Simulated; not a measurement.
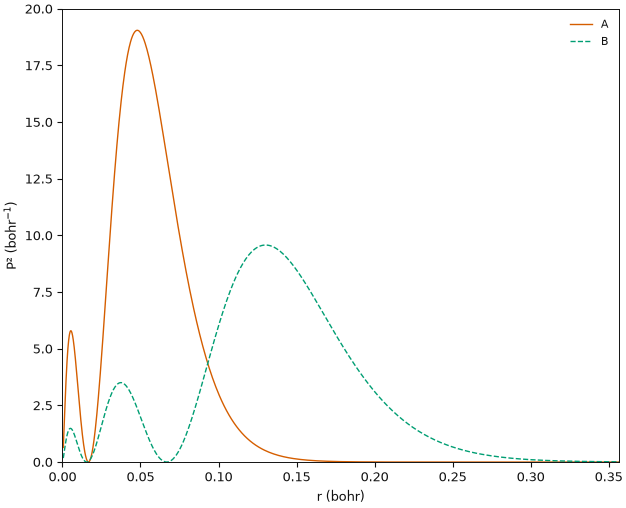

The uranium ion U⁸⁰⁺ in the configuration [Ne] 3s2. All numbers are computed, not measured: scalar-relativistic Kohn-Sham, PBE, spin-polarised, spherical densities, point nucleus (the in-house radial solver).

The plot shows the radial probability densities P² of 3s and 2s.

### Which curve belongs to which orbital?

A is 2s; B is 3s. 2s: outer maximum at 0.0480 bohr, ⟨r⟩ = 0.0566 bohr, 1 node, eigenvalue −29.29 keV; 3s: outer maximum at 0.130 bohr, ⟨r⟩ = 0.137 bohr, 2 nodes, eigenvalue −11.97 keV.

The run behind this took 0.1 s (wall time) on one thread (processor not recorded).
